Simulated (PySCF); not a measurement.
## Electronic structure of C$_{4}$H$_{6}$O$_{2}$ (SMILES O=C(O)C1CC1) in real space

```xyz
12

O     1.4585   -0.3934   -1.2339
C     1.2574   -0.0025   -0.1107
O     2.2497    0.2855    0.7416
C    -0.0801    0.2142    0.4880
C    -1.1756    0.6719   -0.4453
C    -1.1798   -0.7254    0.0523
H     3.0751    0.1126    0.2628
H    -0.0809    0.5793    1.5165
H    -1.9025    1.3818   -0.0438
H    -0.8792    0.8356   -1.4844
H    -1.9093   -1.0173    0.8114
H    -0.8872   -1.5111   -0.6486
```

Geometry: PBE0-D3(BJ)/def2-SVP.

Computed with PySCF 2.14.0, WP04/pcSseg-1, SCF density, in a chloroform solvent model, non-relativistic.

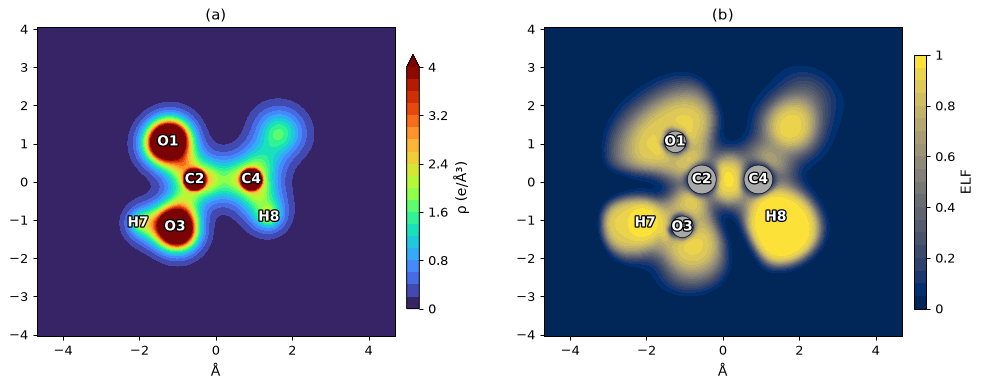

Figure 1. (a) electron density; (b) ELF on the plane of atoms C2, C4 and H8. Grey discs cover the atomic cores in the ELF map.

**Read the bonding off the picture.**

- The section cuts through O, C and H sites.
- C–O (1.21 Å): ρ is about 3.3 e/Å³ halfway; the ELF peaks at about 0.85 between the atoms; a multiple bond.
- C–C (1.48 Å): ρ at the midpoint is about 1.8 e/Å³; the ELF peaks at about 0.95 between the atoms, as expected for a covalent bond.
- O–H (0.97 Å): the density is about 3.8 e/Å³ at the midpoint; the ELF climbs to about 1 towards the hydrogen, as it does in any bond to H: a covalent bond by its length.
- C–O (1.34 Å): the density is about 2.5 e/Å³ at the midpoint, with its minimum of 2.1 e/Å³ about 0.5 Å from C; the ELF peaks at about 0.90 between the atoms: a polar covalent bond.
- C–H (1.09 Å): ρ at the midpoint is about 2.1 e/Å³; the ELF climbs to about 1 towards the hydrogen (an ordinary covalent bond to hydrogen).
- The ELF also peaks beside O3 and O1, away from the bonds: lone-pair regions.

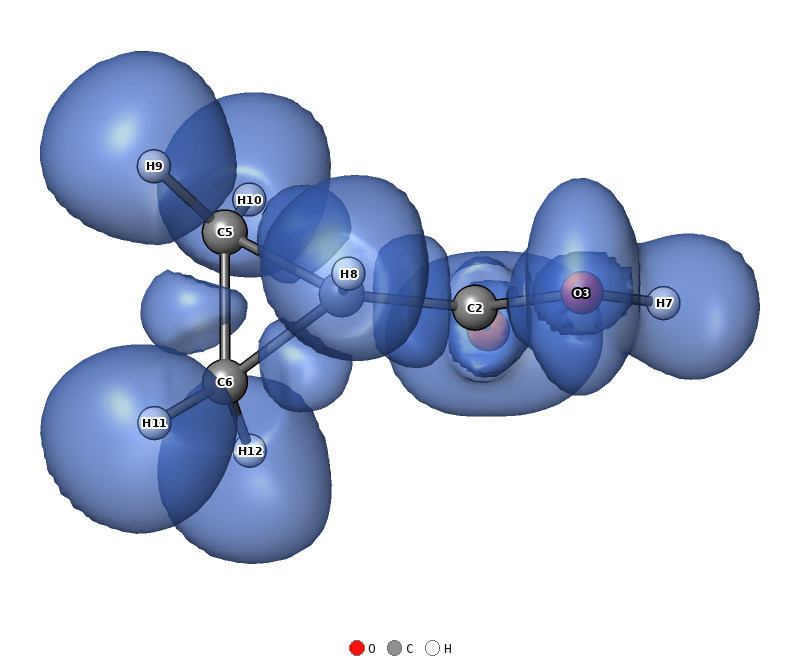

Figure 2. Isosurface of the electron localisation function at 0.75 (blue), seen from one side. Core shells and regions of very low density are left out.

**Describe the localisation domains.**

The ELF exceeds this value in four regions between bonded C–C atoms (shared pairs), five regions around hydrogen nuclei, one region on O in which the atom's valence shell and bonds are merged and one joined region spread over several atoms (H, O), in which their bonds and any lone pairs are merged.

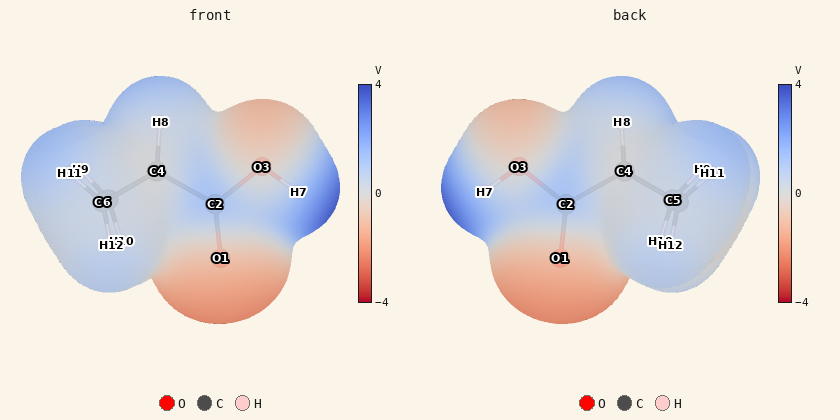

Figure 3. The electrostatic potential painted on the density surface at 0.004 e/bohr³, seen from the front and from behind; the colour scale runs from red (negative) to blue (positive).

**Which sites attract a positive test charge, and which a negative one?**

A positive charge is drawn to the negative regions and a negative charge to the positive ones. The most negative region (about −2.1 V) lies over O1, the most positive (about +3.4 V) over H7. O1 is a likely acceptor of a hydrogen bond.

**How polar is the molecule by this calculation?**

Its dipole moment is 2.01 D.

Timing: the WP04/pcSseg-1 NMR shielding run behind this (12 atoms in its input) took 14 s of wall time on one thread of Arm Neoverse V2, with a peak memory of 0.69 GiB. The host was shared, so the time is rough.
